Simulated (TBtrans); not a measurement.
# What passes: C₂ chain between two Zr chains

The transmission of a C₂ chain between two Zr chains, at zero bias (PBE in SIESTA and TBtrans, SZP basis). The grey steps count the channels that the perfect lead has open at each energy, the most that could pass. Both spins are treated alike.

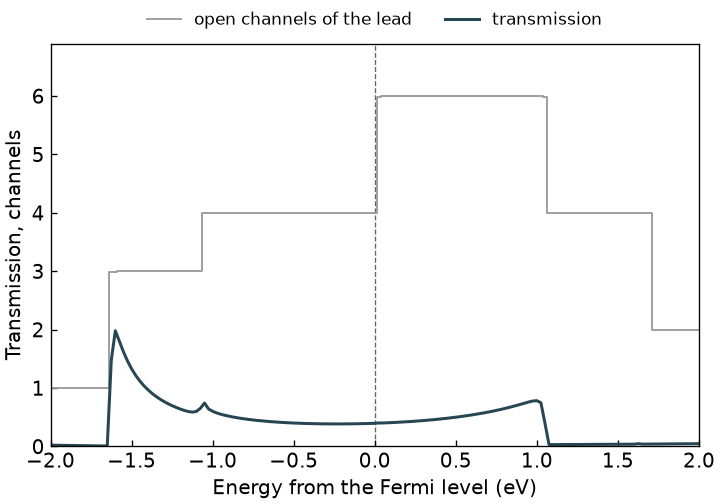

At the Fermi level the lead offers four channels for each spin, of which 0.397 gets through. That makes a conductance of 0.397 G₀ (G₀ = 2e²/h). The leads are straight, evenly spaced chains, which a free chain of such atoms needn't be.

Unless a measurement is named, the values are calculated.

Run time: 0.95 s on 4 MPI ranks of Arm Neoverse V2, shared host (TBtrans, transmission, PBE, Zr5C, 12 atoms, k-mesh 1×1×2, basis SZP, transverse mesh 1×1). The earlier runs whose files it reads are not counted.
